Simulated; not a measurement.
```xyz
8
charge 1, multiplicity 1
C    -0.2030    0.9325    0.6071
C     0.0050    0.0198   -0.3649
Si    0.8152   -1.5012    0.0858
H     0.1037    0.7694    1.6371
H    -0.6919    1.8805    0.3991
H    -0.3140    0.2139   -1.3848
H     1.0951   -2.5700   -0.8873
H     1.2169   -1.6873    1.4907
```

What structure does this define?

It has 8 atoms: 2 carbon, 5 hydrogen and 1 silicon (C₂H₅Si⁺). The point group is Cs. All atoms lie on one plane. Coordination: 2 C trigonal planar; 1 Si trigonal planar.

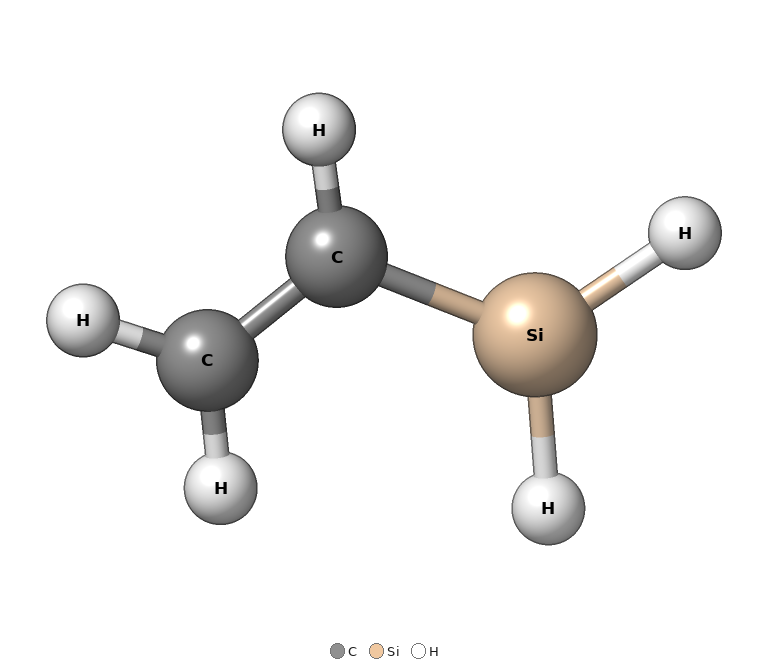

Simulated data, not a measurement (program: the program).

The B3LYP-D4/def2-TZVPP run behind this (8 atoms in its input) took 1.8 s on 2 threads of Arm Neoverse V2. The host was shared, and the program was a development build.
